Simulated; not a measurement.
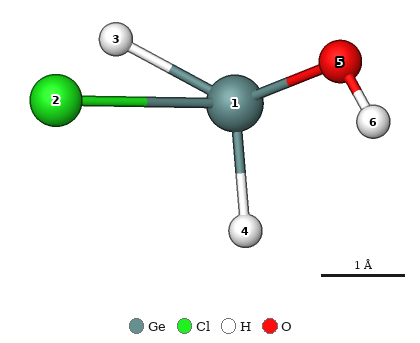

*The input geometry (ball-and-stick view, seen at a tilt; atoms are numbered from 1 in the order of the input). Sticks mark near contacts.*

Bond lengths as drawn: Cl–Ge 2.58 Å, Ge–H 1.56 to 1.64 Å, Ge–O 1.77 Å and H–O 0.96 Å.

## GeH3ClO: molecular dynamics (part 1 of 4)

System: GeH3ClO.
Method: RKS PBE0/def2-SVP.

It belongs to a series of runs on one base structure; here: dynamics from the highest image of the converged band. Figures and captions count atoms from 1; the log counts them from 0 in places.

### Input
```yaml
crystal:
  periodic: [false, false, false]
  atoms:
    - { symbol: Ge, position_ang: [0.215858, -0.063154, -0.387653] }
    - { symbol: Cl, position_ang: [1.351376, 0.136964, 1.915173] }
    - { symbol: H, position_ang: [1.706572, 0.005536, 0.303436] }
    - { symbol: H, position_ang: [-0.883091, 1.018901, -0.159068] }
    - { symbol: O, position_ang: [-0.625471, -1.620294, -0.374212] }
    - { symbol: H, position_ang: [-1.526144, -1.567453, -0.033975] }
basis:
  gaussian: { orbitals: def2-SVP }
hamiltonian:
  xc: pbe0
md:
  timestep: 0.5
  n_steps: 200
  ensemble: nve
  temperature: 100.0
  initial_velocities: maxwell_boltzmann
  seed: 5237
```

Command:
```bash
dft run input.yaml --threads 1 --pin off --max-ram 2048MiB --backend cpu --events-out ev --progress --plain --runs-dir out
```

### Log
```
Engine: dft, aarch64-unknown-linux-gnu
Functional definition: PBE0
  parameter a = 0.25
  parameter kappa = 0.804
  parameter beta = 0.06672455060314922
  exchange = (1 - a)*pbe_x(kappa = kappa, mu = beta*pi^2/3) + a*exact_x
  correlation = pbe_c(beta = beta)
816 factors; integrals over basis functions are off by at most 2.7e-4 eV
mean field evaluation 1: about -71105.7438 eV, gradient 4.9e1 eV
mean field evaluation 2: about -71087.7759 eV, gradient 1.0e2 eV
mean field evaluation 4: about -71109.8005 eV, gradient 7.2e0 eV
mean field evaluation 8: about -71109.9657 eV, gradient 5.3e-2 eV
mean field -71109.96574952 eV, -2613.2430412291 hartree, gradient 4.2e-5 eV, S^2 0.000000; 0 other end points of the search recorded, 0 dependent functions left out
the calculation of the forces begins
reference -71109.96577114 eV, -2613.2430420236 hartree; 30, 30 occupied and 49, 49 virtual orbitals, 816 factors
md step     0: t =     0.00 fs  T =   100.0 K  F+E_penalty+E_count = -71109.96574952 eV  E_kin = 0.051704 eV  conserved = -71109.91404553 eV  (26 SCF iters)
these checks for a lower state are left out or cut short: starts, cluster_reference, orbital_swaps, neighbouring_geometries, increment
816 factors; integrals over basis functions are off by at most 2.7e-4 eV
mean field evaluation 16: about -71109.9561 eV, gradient 3.9e-1 eV
mean field -71109.96530912 eV, -2613.2430250445 hartree, gradient 1.1e-5 eV, S^2 0.000000; 0 other end points of the search recorded, 0 dependent functions left out
the calculation of the forces begins
reference -71109.96533075 eV, -2613.2430258395 hartree; 30, 30 occupied and 49, 49 virtual orbitals, 816 factors
md step     1: t =     0.50 fs  T =    99.2 K  F+E_penalty+E_count = -71109.96530912 eV  E_kin = 0.051270 eV  conserved = -71109.91403951 eV  (25 SCF iters)
[... from here on the SCF iterations and repeated set-up lines of each step are left out, up to the last step ...]
md step     2: t =     1.00 fs  T =    96.9 K  F+E_penalty+E_count = -71109.96412142 eV  E_kin = 0.050101 eV  conserved = -71109.91402020 eV  (25 SCF iters)
md step     3: t =     1.50 fs  T =    93.8 K  F+E_penalty+E_count = -71109.96248907 eV  E_kin = 0.048493 eV  conserved = -71109.91399636 eV  (25 SCF iters)
md step     4: t =     2.00 fs  T =    90.5 K  F+E_penalty+E_count = -71109.96078641 eV  E_kin = 0.046808 eV  conserved = -71109.91397791 eV  (25 SCF iters)
md step     5: t =     2.50 fs  T =    87.7 K  F+E_penalty+E_count = -71109.95930286 eV  E_kin = 0.045331 eV  conserved = -71109.91397169 eV  (25 SCF iters)
md step     6: t =     3.00 fs  T =    85.4 K  F+E_penalty+E_count = -71109.95813785 eV  E_kin = 0.044159 eV  conserved = -71109.91397838 eV  (25 SCF iters)
md step     7: t =     3.50 fs  T =    83.5 K  F+E_penalty+E_count = -71109.95718996 eV  E_kin = 0.043197 eV  conserved = -71109.91399260 eV  (25 SCF iters)
md step     8: t =     4.00 fs  T =    81.7 K  F+E_penalty+E_count = -71109.95624226 eV  E_kin = 0.042237 eV  conserved = -71109.91400498 eV  (26 SCF iters)
md step     9: t =     4.50 fs  T =    79.5 K  F+E_penalty+E_count = -71109.95510778 eV  E_kin = 0.041101 eV  conserved = -71109.91400659 eV  (25 SCF iters)
md step    10: t =     5.00 fs  T =    76.9 K  F+E_penalty+E_count = -71109.95376800 eV  E_kin = 0.039775 eV  conserved = -71109.91399346 eV  (26 SCF iters)
md step    11: t =     5.50 fs  T =    74.4 K  F+E_penalty+E_count = -71109.95243235 eV  E_kin = 0.038463 eV  conserved = -71109.91396948 eV  (25 SCF iters)
md step    12: t =     6.00 fs  T =    72.6 K  F+E_penalty+E_count = -71109.95147626 eV  E_kin = 0.037531 eV  conserved = -71109.91394514 eV  (26 SCF iters)
md step    13: t =     6.50 fs  T =    72.2 K  F+E_penalty+E_count = -71109.95127884 eV  E_kin = 0.037347 eV  conserved = -71109.91393199 eV  (26 SCF iters)
md step    14: t =     7.00 fs  T =    73.7 K  F+E_penalty+E_count = -71109.95204640 eV  E_kin = 0.038111 eV  conserved = -71109.91393572 eV  (26 SCF iters)
md step    15: t =     7.50 fs  T =    76.9 K  F+E_penalty+E_count = -71109.95372618 eV  E_kin = 0.039774 eV  conserved = -71109.91395244 eV  (26 SCF iters)
md step    16: t =     8.00 fs  T =    81.4 K  F+E_penalty+E_count = -71109.95606538 eV  E_kin = 0.042094 eV  conserved = -71109.91397124 eV  (25 SCF iters)
md step    17: t =     8.50 fs  T =    86.6 K  F+E_penalty+E_count = -71109.95877902 eV  E_kin = 0.044798 eV  conserved = -71109.91398059 eV  (25 SCF iters)
md step    18: t =     9.00 fs  T =    92.4 K  F+E_penalty+E_count = -71109.96172759 eV  E_kin = 0.047753 eV  conserved = -71109.91397483 eV  (25 SCF iters)
md step    19: t =     9.50 fs  T =    98.7 K  F+E_penalty+E_count = -71109.96500684 eV  E_kin = 0.051050 eV  conserved = -71109.91395651 eV  (25 SCF iters)
md step    20: t =    10.00 fs  T =   106.3 K  F+E_penalty+E_count = -71109.96891122 eV  E_kin = 0.054977 eV  conserved = -71109.91393435 eV  (27 SCF iters)
md step    21: t =    10.50 fs  T =   115.8 K  F+E_penalty+E_count = -71109.97380007 eV  E_kin = 0.059881 eV  conserved = -71109.91391885 eV  (26 SCF iters)
md step    22: t =    11.00 fs  T =   127.7 K  F+E_penalty+E_count = -71109.97993558 eV  E_kin = 0.066018 eV  conserved = -71109.91391780 eV  (27 SCF iters)
md step    23: t =    11.50 fs  T =   142.0 K  F+E_penalty+E_count = -71109.98736304 eV  E_kin = 0.073430 eV  conserved = -71109.91393317 eV  (27 SCF iters)
md step    24: t =    12.00 fs  T =   158.4 K  F+E_penalty+E_count = -71109.99588014 eV  E_kin = 0.081919 eV  conserved = -71109.91396072 eV  (27 SCF iters)
md step    25: t =    12.50 fs  T =   176.2 K  F+E_penalty+E_count = -71110.00510348 eV  E_kin = 0.091111 eV  conserved = -71109.91399219 eV  (27 SCF iters)
md step    26: t =    13.00 fs  T =   194.5 K  F+E_penalty+E_count = -71110.01460105 eV  E_kin = 0.100582 eV  conserved = -71109.91401920 eV  (27 SCF iters)
md step    27: t =    13.50 fs  T =   212.7 K  F+E_penalty+E_count = -71110.02402910 eV  E_kin = 0.109992 eV  conserved = -71109.91403674 eV  (27 SCF iters)
md step    28: t =    14.00 fs  T =   230.5 K  F+E_penalty+E_count = -71110.03320689 eV  E_kin = 0.119160 eV  conserved = -71109.91404660 eV  (27 SCF iters)
md step    29: t =    14.50 fs  T =   247.6 K  F+E_penalty+E_count = -71110.04208645 eV  E_kin = 0.128030 eV  conserved = -71109.91405646 eV  (26 SCF iters)
md step    30: t =    15.00 fs  T =   264.1 K  F+E_penalty+E_count = -71110.05063730 eV  E_kin = 0.136564 eV  conserved = -71109.91407359 eV  (26 SCF iters)
md step    31: t =    15.50 fs  T =   279.7 K  F+E_penalty+E_count = -71110.05873383 eV  E_kin = 0.144635 eV  conserved = -71109.91409846 eV  (26 SCF iters)
md step    32: t =    16.00 fs  T =   294.0 K  F+E_penalty+E_count = -71110.06614681 eV  E_kin = 0.152026 eV  conserved = -71109.91412081 eV  (26 SCF iters)
md step    33: t =    16.50 fs  T =   306.7 K  F+E_penalty+E_count = -71110.07268669 eV  E_kin = 0.158562 eV  conserved = -71109.91412472 eV  (26 SCF iters)
md step    34: t =    17.00 fs  T =   317.8 K  F+E_penalty+E_count = -71110.07843449 eV  E_kin = 0.164337 eV  conserved = -71109.91409746 eV  (26 SCF iters)
md step    35: t =    17.50 fs  T =   328.6 K  F+E_penalty+E_count = -71110.08391979 eV  E_kin = 0.169880 eV  conserved = -71109.91403975 eV  (26 SCF iters)
md step    36: t =    18.00 fs  T =   340.7 K  F+E_penalty+E_count = -71110.09010316 eV  E_kin = 0.176135 eV  conserved = -71109.91396841 eV  (26 SCF iters)
md step    37: t =    18.50 fs  T =   356.3 K  F+E_penalty+E_count = -71110.09811585 eV  E_kin = 0.184204 eV  conserved = -71109.91391151 eV  (27 SCF iters)
md step    38: t =    19.00 fs  T =   377.0 K  F+E_penalty+E_count = -71110.10883400 eV  E_kin = 0.194937 eV  conserved = -71109.91389739 eV  (26 SCF iters)
md step    39: t =    19.50 fs  T =   403.3 K  F+E_penalty+E_count = -71110.12246057 eV  E_kin = 0.208521 eV  conserved = -71109.91393984 eV  (26 SCF iters)
md step    40: t =    20.00 fs  T =   433.8 K  F+E_penalty+E_count = -71110.13831336 eV  E_kin = 0.224280 eV  conserved = -71109.91403348 eV  (27 SCF iters)
md step    41: t =    20.50 fs  T =   465.7 K  F+E_penalty+E_count = -71110.15492185 eV  E_kin = 0.240769 eV  conserved = -71109.91415309 eV  (27 SCF iters)
md step    42: t =    21.00 fs  T =   495.4 K  F+E_penalty+E_count = -71110.17041950 eV  E_kin = 0.256156 eV  conserved = -71109.91426366 eV  (26 SCF iters)
md step    43: t =    21.50 fs  T =   519.8 K  F+E_penalty+E_count = -71110.18308546 eV  E_kin = 0.268752 eV  conserved = -71109.91433331 eV  (27 SCF iters)
md step    44: t =    22.00 fs  T =   536.7 K  F+E_penalty+E_count = -71110.19183777 eV  E_kin = 0.277493 eV  conserved = -71109.91434442 eV  (27 SCF iters)
md step    45: t =    22.50 fs  T =   545.8 K  F+E_penalty+E_count = -71110.19650755 eV  E_kin = 0.282209 eV  conserved = -71109.91429854 eV  (27 SCF iters)
md step    46: t =    23.00 fs  T =   548.5 K  F+E_penalty+E_count = -71110.19781617 eV  E_kin = 0.283602 eV  conserved = -71109.91421392 eV  (27 SCF iters)
md step    47: t =    23.50 fs  T =   547.3 K  F+E_penalty+E_count = -71110.19709601 eV  E_kin = 0.282980 eV  conserved = -71109.91411644 eV  (26 SCF iters)
md step    48: t =    24.00 fs  T =   545.2 K  F+E_penalty+E_count = -71110.19589271 eV  E_kin = 0.281864 eV  conserved = -71109.91402828 eV  (26 SCF iters)
md step    49: t =    24.50 fs  T =   544.7 K  F+E_penalty+E_count = -71110.19561627 eV  E_kin = 0.281655 eV  conserved = -71109.91396148 eV  (26 SCF iters)
md step    50: t =    25.00 fs  T =   548.2 K  F+E_penalty+E_count = -71110.19734419 eV  E_kin = 0.283426 eV  conserved = -71109.91391787 eV  (26 SCF iters)
md step    51: t =    25.50 fs  T =   556.8 K  F+E_penalty+E_count = -71110.20177503 eV  E_kin = 0.287878 eV  conserved = -71109.91389738 eV  (26 SCF iters)
md step    52: t =    26.00 fs  T =   571.2 K  F+E_penalty+E_count = -71110.20923476 eV  E_kin = 0.295333 eV  conserved = -71109.91390158 eV  (29 SCF iters)
md step    53: t =    26.50 fs  T =   591.3 K  F+E_penalty+E_count = -71110.21964984 eV  E_kin = 0.305714 eV  conserved = -71109.91393629 eV  (28 SCF iters)
md step    54: t =    27.00 fs  T =   615.9 K  F+E_penalty+E_count = -71110.23245900 eV  E_kin = 0.318450 eV  conserved = -71109.91400945 eV  (28 SCF iters)
md step    55: t =    27.50 fs  T =   642.9 K  F+E_penalty+E_count = -71110.24652123 eV  E_kin = 0.332402 eV  conserved = -71109.91411920 eV  (28 SCF iters)
md step    56: t =    28.00 fs  T =   669.0 K  F+E_penalty+E_count = -71110.26015496 eV  E_kin = 0.345907 eV  conserved = -71109.91424835 eV  (28 SCF iters)
md step    57: t =    28.50 fs  T =   690.6 K  F+E_penalty+E_count = -71110.27141692 eV  E_kin = 0.357057 eV  conserved = -71109.91436041 eV  (28 SCF iters)
md step    58: t =    29.00 fs  T =   704.5 K  F+E_penalty+E_count = -71110.27866304 eV  E_kin = 0.364256 eV  conserved = -71109.91440729 eV  (28 SCF iters)
md step    59: t =    29.50 fs  T =   709.7 K  F+E_penalty+E_count = -71110.28127155 eV  E_kin = 0.366923 eV  conserved = -71109.91434843 eV  (28 SCF iters)
md step    60: t =    30.00 fs  T =   708.0 K  F+E_penalty+E_count = -71110.28022821 eV  E_kin = 0.366049 eV  conserved = -71109.91417874 eV  (28 SCF iters)
md step    61: t =    30.50 fs  T =   704.4 K  F+E_penalty+E_count = -71110.27816589 eV  E_kin = 0.364218 eV  conserved = -71109.91394837 eV  (27 SCF iters)
md step    62: t =    31.00 fs  T =   705.6 K  F+E_penalty+E_count = -71110.27858581 eV  E_kin = 0.364833 eV  conserved = -71109.91375310 eV  (28 SCF iters)
md step    63: t =    31.50 fs  T =   717.0 K  F+E_penalty+E_count = -71110.28442054 eV  E_kin = 0.370730 eV  conserved = -71109.91369017 eV  (28 SCF iters)
md step    64: t =    32.00 fs  T =   740.4 K  F+E_penalty+E_count = -71110.29660529 eV  E_kin = 0.382805 eV  conserved = -71109.91380026 eV  (28 SCF iters)
md step    65: t =    32.50 fs  T =   772.6 K  F+E_penalty+E_count = -71110.31348753 eV  E_kin = 0.399446 eV  conserved = -71109.91404128 eV  (28 SCF iters)
md step    66: t =    33.00 fs  T =   806.8 K  F+E_penalty+E_count = -71110.33145845 eV  E_kin = 0.417146 eV  conserved = -71109.91431289 eV  (28 SCF iters)
md step    67: t =    33.50 fs  T =   835.4 K  F+E_penalty+E_count = -71110.34645171 eV  E_kin = 0.431939 eV  conserved = -71109.91451251 eV  (29 SCF iters)
md step    68: t =    34.00 fs  T =   852.8 K  F+E_penalty+E_count = -71110.35549687 eV  E_kin = 0.440916 eV  conserved = -71109.91458098 eV  (28 SCF iters)
md step    69: t =    34.50 fs  T =   857.0 K  F+E_penalty+E_count = -71110.35763839 eV  E_kin = 0.443122 eV  conserved = -71109.91451653 eV  (28 SCF iters)
md step    70: t =    35.00 fs  T =   850.3 K  F+E_penalty+E_count = -71110.35399403 eV  E_kin = 0.439636 eV  conserved = -71109.91435813 eV  (28 SCF iters)
md step    71: t =    35.50 fs  T =   837.4 K  F+E_penalty+E_count = -71110.34715823 eV  E_kin = 0.432995 eV  conserved = -71109.91416359 eV  (28 SCF iters)
md step    72: t =    36.00 fs  T =   824.5 K  F+E_penalty+E_count = -71110.34030796 eV  E_kin = 0.426322 eV  conserved = -71109.91398642 eV  (28 SCF iters)
md step    73: t =    36.50 fs  T =   817.1 K  F+E_penalty+E_count = -71110.33634519 eV  E_kin = 0.422479 eV  conserved = -71109.91386570 eV  (28 SCF iters)
md step    74: t =    37.00 fs  T =   819.0 K  F+E_penalty+E_count = -71110.33726160 eV  E_kin = 0.423440 eV  conserved = -71109.91382157 eV  (29 SCF iters)
md step    75: t =    37.50 fs  T =   831.5 K  F+E_penalty+E_count = -71110.34379865 eV  E_kin = 0.429942 eV  conserved = -71109.91385664 eV  (28 SCF iters)
md step    76: t =    38.00 fs  T =   853.8 K  F+E_penalty+E_count = -71110.35539308 eV  E_kin = 0.441434 eV  conserved = -71109.91395927 eV  (28 SCF iters)
md step    77: t =    38.50 fs  T =   882.4 K  F+E_penalty+E_count = -71110.37036250 eV  E_kin = 0.456256 eV  conserved = -71109.91410700 eV  (28 SCF iters)
md step    78: t =    39.00 fs  T =   912.9 K  F+E_penalty+E_count = -71110.38627341 eV  E_kin = 0.472004 eV  conserved = -71109.91426953 eV  (28 SCF iters)
md step    79: t =    39.50 fs  T =   940.0 K  F+E_penalty+E_count = -71110.40043645 eV  E_kin = 0.486025 eV  conserved = -71109.91441113 eV  (28 SCF iters)
md step    80: t =    40.00 fs  T =   959.3 K  F+E_penalty+E_count = -71110.41048089 eV  E_kin = 0.495986 eV  conserved = -71109.91449456 eV  (28 SCF iters)
md step    81: t =    40.50 fs  T =   967.9 K  F+E_penalty+E_count = -71110.41494720 eV  E_kin = 0.500460 eV  conserved = -71109.91448702 eV  (27 SCF iters)
md step    82: t =    41.00 fs  T =   965.9 K  F+E_penalty+E_count = -71110.41378879 eV  E_kin = 0.499415 eV  conserved = -71109.91437395 eV  (28 SCF iters)
md step    83: t =    41.50 fs  T =   956.2 K  F+E_penalty+E_count = -71110.40857761 eV  E_kin = 0.494401 eV  conserved = -71109.91417650 eV  (28 SCF iters)
md step    84: t =    42.00 fs  T =   944.2 K  F+E_penalty+E_count = -71110.40216620 eV  E_kin = 0.488208 eV  conserved = -71109.91395869 eV  (28 SCF iters)
md step    85: t =    42.50 fs  T =   935.9 K  F+E_penalty+E_count = -71110.39771915 eV  E_kin = 0.483910 eV  conserved = -71109.91380956 eV  (29 SCF iters)
md step    86: t =    43.00 fs  T =   935.3 K  F+E_penalty+E_count = -71110.39740461 eV  E_kin = 0.483608 eV  conserved = -71109.91379660 eV  (28 SCF iters)
md step    87: t =    43.50 fs  T =   942.8 K  F+E_penalty+E_count = -71110.40140585 eV  E_kin = 0.487480 eV  conserved = -71109.91392572 eV  (28 SCF iters)
md step    88: t =    44.00 fs  T =   954.9 K  F+E_penalty+E_count = -71110.40784261 eV  E_kin = 0.493708 eV  conserved = -71109.91413495 eV  (28 SCF iters)
md step    89: t =    44.50 fs  T =   965.8 K  F+E_penalty+E_count = -71110.41366867 eV  E_kin = 0.499335 eV  conserved = -71109.91433372 eV  (28 SCF iters)
md step    90: t =    45.00 fs  T =   970.0 K  F+E_penalty+E_count = -71110.41600156 eV  E_kin = 0.501551 eV  conserved = -71109.91445052 eV  (28 SCF iters)
md step    91: t =    45.50 fs  T =   964.6 K  F+E_penalty+E_count = -71110.41318925 eV  E_kin = 0.498729 eV  conserved = -71109.91446002 eV  (29 SCF iters)
md step    92: t =    46.00 fs  T =   949.3 K  F+E_penalty+E_count = -71110.40521870 eV  E_kin = 0.490842 eV  conserved = -71109.91437625 eV  (29 SCF iters)
md step    93: t =    46.50 fs  T =   927.0 K  F+E_penalty+E_count = -71110.39351899 eV  E_kin = 0.479284 eV  conserved = -71109.91423456 eV  (29 SCF iters)
md step    94: t =    47.00 fs  T =   902.0 K  F+E_penalty+E_count = -71110.38042936 eV  E_kin = 0.466357 eV  conserved = -71109.91407222 eV  (29 SCF iters)
md step    95: t =    47.50 fs  T =   879.4 K  F+E_penalty+E_count = -71110.36860248 eV  E_kin = 0.454678 eV  conserved = -71109.91392402 eV  (29 SCF iters)
md step    96: t =    48.00 fs  T =   863.8 K  F+E_penalty+E_count = -71110.36045705 eV  E_kin = 0.446640 eV  conserved = -71109.91381746 eV  (28 SCF iters)
md step    97: t =    48.50 fs  T =   858.6 K  F+E_penalty+E_count = -71110.35771667 eV  E_kin = 0.443941 eV  conserved = -71109.91377588 eV  (28 SCF iters)
md step    98: t =    49.00 fs  T =   865.0 K  F+E_penalty+E_count = -71110.36102981 eV  E_kin = 0.447215 eV  conserved = -71109.91381517 eV  (28 SCF iters)
md step    99: t =    49.50 fs  T =   881.5 K  F+E_penalty+E_count = -71110.36972689 eV  E_kin = 0.455790 eV  conserved = -71109.91393657 eV  (29 SCF iters)
md step   100: t =    50.00 fs  T =   904.6 K  F+E_penalty+E_count = -71110.38181739 eV  E_kin = 0.467696 eV  conserved = -71109.91412166 eV  (26 SCF iters)
md step   101: t =    50.50 fs  T =   928.3 K  F+E_penalty+E_count = -71110.39431072 eV  E_kin = 0.479982 eV  conserved = -71109.91432848 eV  (28 SCF iters)
md step   102: t =    51.00 fs  T =   946.5 K  F+E_penalty+E_count = -71110.40388063 eV  E_kin = 0.489379 eV  conserved = -71109.91450134 eV  (28 SCF iters)
md step   103: t =    51.50 fs  T =   953.8 K  F+E_penalty+E_count = -71110.40775753 eV  E_kin = 0.493176 eV  conserved = -71109.91458150 eV  (28 SCF iters)
md step   104: t =    52.00 fs  T =   947.9 K  F+E_penalty+E_count = -71110.40464224 eV  E_kin = 0.490115 eV  conserved = -71109.91452757 eV  (28 SCF iters)
md step   105: t =    52.50 fs  T =   930.3 K  F+E_penalty+E_count = -71110.39532573 eV  E_kin = 0.480987 eV  conserved = -71109.91433854 eV  (28 SCF iters)
md step   106: t =    53.00 fs  T =   906.3 K  F+E_penalty+E_count = -71110.38266925 eV  E_kin = 0.468599 eV  conserved = -71109.91407013 eV  (28 SCF iters)
md step   107: t =    53.50 fs  T =   883.7 K  F+E_penalty+E_count = -71110.37072550 eV  E_kin = 0.456900 eV  conserved = -71109.91382570 eV  (28 SCF iters)
```

The PBE0/def2-SVP dynamics run behind this (6 atoms in its input) needed 9.8 min of wall time on one thread of Arm Neoverse V1, with a peak memory of 0.18 GiB. The host was shared, so the time is rough. The program was a development build.
